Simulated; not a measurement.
**PbS (rock salt): energy and pressure against volume**

The task, for PbS (rock salt): map energy and pressure against volume.

Method: DFT r2SCAN, scalar-relativistic, plane waves, PAW.

## (1) The structure to begin with

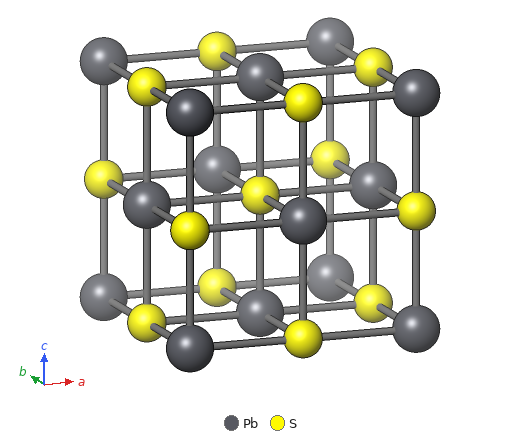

Start, viewed slightly off an axis; lead dark grey, sulfur yellow. Atoms on the faces are drawn again on the opposite ones. The cell drawn here is the conventional one.

Structure file:

```
Pb S
1.0
     0.00000    3.01666    3.01666
     3.01666    0.00000    3.01666
     3.01666    3.01666    0.00000
Pb S
1 1
Direct
  0.00000 0.00000 0.00000
  0.50000 0.50000 0.50000
```

## (2) Volume × 1.05

Input file input.yaml:

```yaml
crystal:
  lattice:
    - [0.0, 3.016664387, 3.016664387]
    - [3.016664387, 0.0, 3.016664387]
    - [3.016664387, 3.016664387, 0.0]
  atoms:
    - { symbol: Pb, position: [0.0, 0.0, 0.0] }
    - { symbol: S, position: [0.5, 0.5, 0.5] }
scf:
  occupations: { method: gaussian, width: 0.03 }
output:
  forces: true
  stress: true
  eigenvalues: true
  write_density: true
  write_potential: true
  elf: true
  volumetric_format: npy
hamiltonian:
  xc: r2scan
basis:
  ecutwfc: 450
kpoints:
  mp_grid: { grid: [12, 12, 12] }
```

Command:

```sh
$ dft run input.yaml --threads 1 --pin off --max-ram 2867MiB --backend cpu --events-out ev --progress --plain --runs-dir out
```

Output, cut to the lines that bear on the results:

```text
Warning: basis.ecutwfc = 450 eV is below the records' recommended 500 eV, and the density's cutoff is lower with it unless basis.ecutrho_ratio is high enough to keep the records' density cutoff: compare with a run at a higher cutoff
[...]
Pseudopotentials: kind: paw
Pseudopotential: Pb, paw, valence charge 14, recommended cutoff 500 eV (meta_gga), Pb.paw
Pseudopotential: S, paw, valence charge 6, recommended cutoff 500 eV (meta_gga), S.paw
Functional definition: r2SCAN
[...]
Crystal: 2 atoms, lattice volume = 54.905 Å³
Basis set: ecut = 450 eV, 1243 PW (Γ), exchange–correlation on 120×120×120 points (64 copies of the dense FFT grid, shifted against one another)
Bands: 14, of which v1, the nominal top of the filled ones, is band 10 counted from 1 (9 counted from 0)
Symmetry: 48 space group operations
Space group: Fm-3m (ITA 225), of the structure as read, at distance tolerance 3.8e-5 Å
k-points: 72 of 1728
[...]
SCF iter   1: F=—  HF=-12827.990074 eV  |F-HF|=—  |Δ(HF+E_count)|=         —  Δρ=6.07e-3  dr2=1.45e-2  dr2_τ=3.09e-3  ethr=1.77e-3  ⟨swp⟩=6.3  Hψ=6164  notcnv=0
[...]
SCF iter   6: F=-12827.993073 eV  HF=-12827.993073 eV  |F-HF|=4.77e-8  |Δ(HF+E_count)|=   5.89e-7  Δρ=8.90e-6  dr2=7.74e-8  dr2_τ=3.92e-9  ethr=5.00e-10  ⟨swp⟩=10.8  Hψ=7894  notcnv=0
[...]
SCF converged after 6 iterations
Free energy (F): -12827.993073 eV
[...]
E sigma→0 (E₀):  -12827.993073 eV
Fermi energy:    7.888793 eV
[...]
--- Forces (eV/Å), atoms counted from 1 ---
  atom   1  Pb    -0.00000000     0.00000000    -0.00000000
  atom   2  S      0.00000000    -0.00000000     0.00000000
[...]
--- Stress (GPa, compression-positive) ---
       -1.595533       0.000000      -0.000000
        0.000000      -1.595533       0.000000
       -0.000000      -0.000000      -1.595533
  P = ⅓ Tr σ = -1.5955 GPa (-15.955 kbar)
--- Band table (eV; the first three rows and the last of 72) ---
  k-point 0: bands = ["-9.8883", "-9.8883", "-9.8883", "-9.8661", "-9.8661", "-6.2139", "1.3482", "5.4637", "5.4637", "5.4637", "12.9392", "12.9392", "12.9392", "14.7675"]
[...]
```

Wall time 9.7 s (1 thread of Intel Xeon at 2.30GHz, shared host); peak memory 0.48 GiB.

Axes a, b and c in the maps are those of this run's conventional cell (a, b, c = 6.033, 6.033, 6.033 Å).

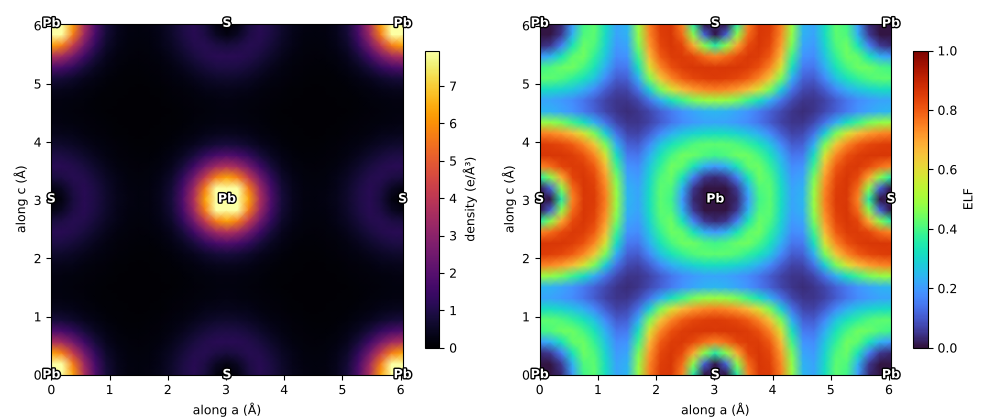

Density (left) and ELF (right) in a lattice plane of the grid's cell (edges 6.03 and 6.03 Å, at 0.000 of the third edge), which holds Pb and S. Only atoms in the plane are labelled; the density scale stops at 7.94 e/Å³. Both are smooth fields of the valence electrons: close to the nuclei they are not physical.

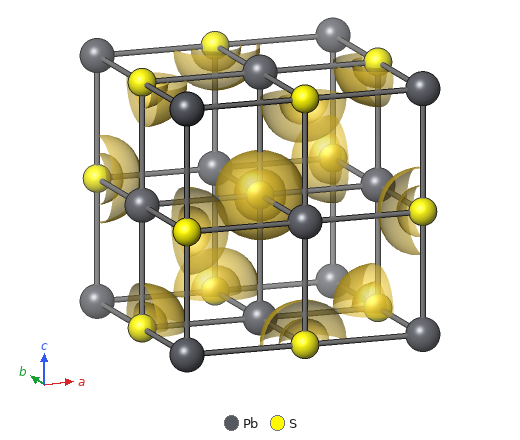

Surface of ELF = 0.80, drawn in one cell.

Outside the cores ELF peaks at 0.86 in the shell around S, 0.8 Å from S.

## (3) Volume × 1.02

Input file input.yaml:

```yaml
crystal:
  lattice:
    - [0.0, 2.987656202, 2.987656202]
    - [2.987656202, 0.0, 2.987656202]
    - [2.987656202, 2.987656202, 0.0]
  atoms:
    - { symbol: Pb, position: [0.0, 0.0, 0.0] }
    - { symbol: S, position: [0.5, 0.5, 0.5] }
scf:
  occupations: { method: gaussian, width: 0.03 }
output:
  forces: true
  stress: true
  eigenvalues: true
hamiltonian:
  xc: r2scan
basis:
  ecutwfc: 450
kpoints:
  mp_grid: { grid: [12, 12, 12] }
```

Command:

```sh
$ dft run input.yaml --threads 1 --pin off --max-ram 2867MiB --backend cpu --events-out ev --progress --plain --runs-dir out
```

Output, cut to the lines that bear on the results:

```text
Warning: basis.ecutwfc = 450 eV is below the records' recommended 500 eV, and the density's cutoff is lower with it unless basis.ecutrho_ratio is high enough to keep the records' density cutoff: compare with a run at a higher cutoff
[...]
[... 4 set-up lines as earlier in the session ...]
[...]
Crystal: 2 atoms, lattice volume = 53.336 Å³
Basis set: ecut = 450 eV, 1139 PW (Γ), exchange–correlation on 120×120×120 points (64 copies of the dense FFT grid, shifted against one another)
Bands: 14, of which v1, the nominal top of the filled ones, is band 10 counted from 1 (9 counted from 0)
[... 2 set-up lines as earlier in the session ...]
k-points: 72 of 1728
[...]
SCF iter   1: F=—  HF=-12827.996578 eV  |F-HF|=—  |Δ(HF+E_count)|=         —  Δρ=6.15e-3  dr2=1.41e-2  dr2_τ=3.06e-3  ethr=1.77e-3  ⟨swp⟩=6.3  Hψ=6250  notcnv=0
[...]
SCF iter   6: F=-12828.001202 eV  HF=-12828.001203 eV  |F-HF|=3.95e-8  |Δ(HF+E_count)|=   5.49e-7  Δρ=8.28e-6  dr2=6.68e-8  dr2_τ=3.20e-9  ethr=5.00e-10  ⟨swp⟩=7.0  Hψ=5473  notcnv=0
[...]
SCF converged after 6 iterations
Free energy (F): -12828.001202 eV
[...]
E sigma→0 (E₀):  -12828.001202 eV
Fermi energy:    8.316442 eV
[...]
--- Forces (eV/Å), atoms counted from 1 ---
  atom   1  Pb    -0.00000000     0.00000000     0.00000000
  atom   2  S      0.00000000    -0.00000000     0.00000000
[...]
--- Stress (GPa, compression-positive) ---
       -0.022747      -0.000000      -0.000000
       -0.000000      -0.022747       0.000000
       -0.000000      -0.000000      -0.022747
  P = ⅓ Tr σ = -0.0227 GPa (-0.227 kbar)
--- Band table (eV; the first three rows and the last of 72) ---
  k-point 0: bands = ["-9.4836", "-9.4836", "-9.4836", "-9.4621", "-9.4621", "-6.0284", "1.8505", "5.7611", "5.7611", "5.7611", "13.4738", "13.4738", "13.4738", "15.1402"]
[...]
```

It took 4.2 s on 1 thread of Intel Xeon at 2.30GHz, shared host; peak memory 0.48 GiB.

## (4) Volume × 0.99

Changes to input.yaml since step 3:

```diff
@@ -2,5 +2,5 @@
   lattice:
-    - [0.0, 2.987656202, 2.987656202]
-    - [2.987656202, 0.0, 2.987656202]
-    - [2.987656202, 2.987656202, 0.0]
+    - [0.0, 2.9580735044, 2.9580735044]
+    - [2.9580735044, 0.0, 2.9580735044]
+    - [2.9580735044, 2.9580735044, 0.0]
   atoms:
```

Command:

```sh
$ dft run input.yaml --threads 1 --pin off --max-ram 2867MiB --backend cpu --events-out ev --progress --plain --runs-dir out
```

Output, cut to the lines that bear on the results:

```text
Warning: basis.ecutwfc = 450 eV is below the records' recommended 500 eV, and the density's cutoff is lower with it unless basis.ecutrho_ratio is high enough to keep the records' density cutoff: compare with a run at a higher cutoff
[...]
[... 4 set-up lines as earlier in the session ...]
[...]
Crystal: 2 atoms, lattice volume = 51.767 Å³
Basis set: ecut = 450 eV, 1139 PW (Γ), exchange–correlation on 120×120×120 points (64 copies of the dense FFT grid, shifted against one another)
Bands: 14, of which v1, the nominal top of the filled ones, is band 10 counted from 1 (9 counted from 0)
[... 1 set-up line as earlier in the session ...]
Space group: Fm-3m (ITA 225), of the structure as read, at distance tolerance 3.7e-5 Å
k-points: 72 of 1728
[...]
SCF iter   1: F=—  HF=-12827.985896 eV  |F-HF|=—  |Δ(HF+E_count)|=         —  Δρ=6.22e-3  dr2=1.37e-2  dr2_τ=3.06e-3  ethr=1.77e-3  ⟨swp⟩=6.3  Hψ=6265  notcnv=0
[...]
SCF iter   6: F=-12827.992665 eV  HF=-12827.992665 eV  |F-HF|=3.37e-8  |Δ(HF+E_count)|=   5.29e-7  Δρ=8.59e-6  dr2=6.43e-8  dr2_τ=2.66e-9  ethr=5.00e-10  ⟨swp⟩=7.0  Hψ=5372  notcnv=0
[...]
SCF converged after 6 iterations
Free energy (F): -12827.992665 eV
[...]
E sigma→0 (E₀):  -12827.992665 eV
Fermi energy:    8.772084 eV
[...]
--- Forces (eV/Å), atoms counted from 1 ---
  atom   1  Pb    -0.00000000     0.00000000    -0.00000000
  atom   2  S      0.00000000    -0.00000000     0.00000000
[...]
--- Stress (GPa, compression-positive) ---
        1.814900      -0.000000       0.000000
       -0.000000       1.814900      -0.000000
        0.000000       0.000000       1.814900
  P = ⅓ Tr σ = 1.8149 GPa (18.149 kbar)
--- Band table (eV; the first three rows and the last of 72) ---
  k-point 0: bands = ["-9.0592", "-9.0592", "-9.0592", "-9.0386", "-9.0386", "-5.8339", "2.3840", "6.0770", "6.0770", "6.0770", "14.0385", "14.0385", "14.0385", "15.5343"]
[...]
```

It took 4 s on 1 thread of Intel Xeon at 2.30GHz, shared host; peak memory 0.47 GiB.

## (5) Volume × 0.96

Changes to input.yaml since step 4:

```diff
@@ -2,5 +2,5 @@
   lattice:
-    - [0.0, 2.9580735044, 2.9580735044]
-    - [2.9580735044, 0.0, 2.9580735044]
-    - [2.9580735044, 2.9580735044, 0.0]
+    - [0.0, 2.9278869746, 2.9278869746]
+    - [2.9278869746, 0.0, 2.9278869746]
+    - [2.9278869746, 2.9278869746, 0.0]
   atoms:
@@ -14,2 +14,6 @@
   eigenvalues: true
+  write_density: true
+  write_potential: true
+  elf: true
+  volumetric_format: npy
 hamiltonian:
```

Command:

```sh
$ dft run input.yaml --threads 1 --pin off --max-ram 2867MiB --backend cpu --events-out ev --progress --plain --runs-dir out
```

Output, cut to the lines that bear on the results:

```text
[...]
SCF converged after 6 iterations
Free energy (F): -12827.964664 eV
[...]
E sigma→0 (E₀):  -12827.964664 eV
Fermi energy:    9.258223 eV
[...]
--- Forces (eV/Å), atoms counted from 1 ---
  atom   1  Pb    -0.00000000    -0.00000000     0.00000000
  atom   2  S      0.00000000    -0.00000000     0.00000000
[...]
--- Stress (GPa, compression-positive) ---
        3.962312       0.000000      -0.000000
        0.000000       3.962312      -0.000000
        0.000000       0.000000       3.962312
  P = ⅓ Tr σ = 3.9623 GPa (39.623 kbar)
--- Band table (eV; the first three rows and the last of 72) ---
  k-point 0: bands = ["-8.6133", "-8.6133", "-8.6133", "-8.5937", "-8.5937", "-5.6296", "2.9520", "6.4129", "6.4129", "6.4129", "14.6362", "14.6362", "14.6362", "15.9519"]
[...]
```

It took 5.1 s on 1 thread of Intel Xeon at 2.30GHz, shared host; peak memory 0.47 GiB.

The maps below are laid out on this run's own conventional cell (a, b, c = 5.856, 5.856, 5.856 Å).

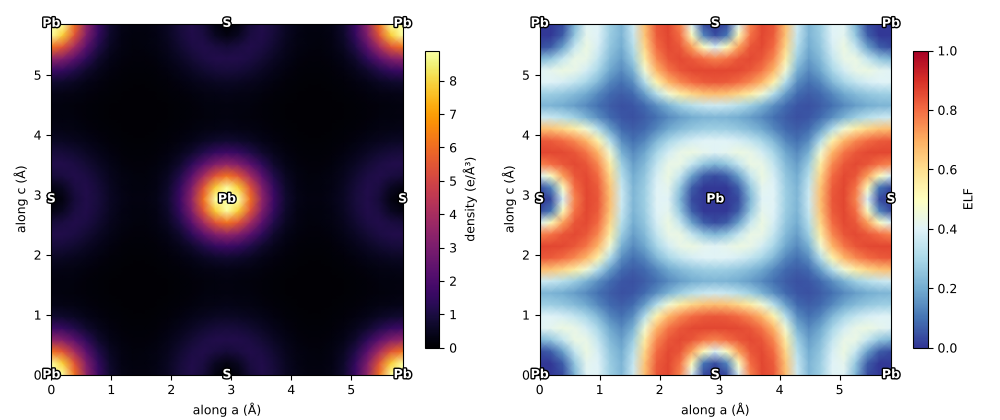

Density (left) and ELF (right) in a lattice plane of the grid's cell (edges 5.86 and 5.86 Å, at 0.000 of the third edge), which holds Pb and S. Only atoms in the plane are labelled; the density scale stops at 8.90 e/Å³. Both are smooth fields of the valence electrons: close to the nuclei they are not physical.

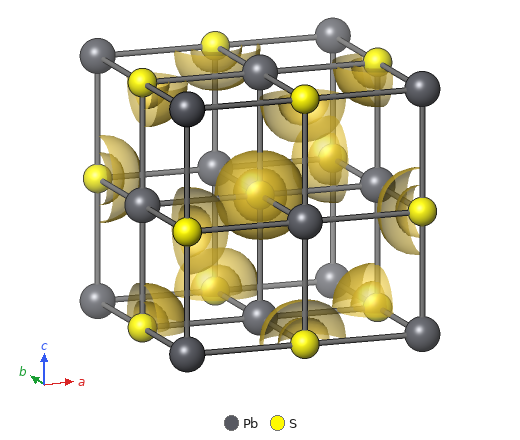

Surface of ELF = 0.80, drawn in one cell.

Outside the cores ELF peaks at 0.86 in the shell around S, 0.8 Å from S.

(Continued in part 2 of 2.)
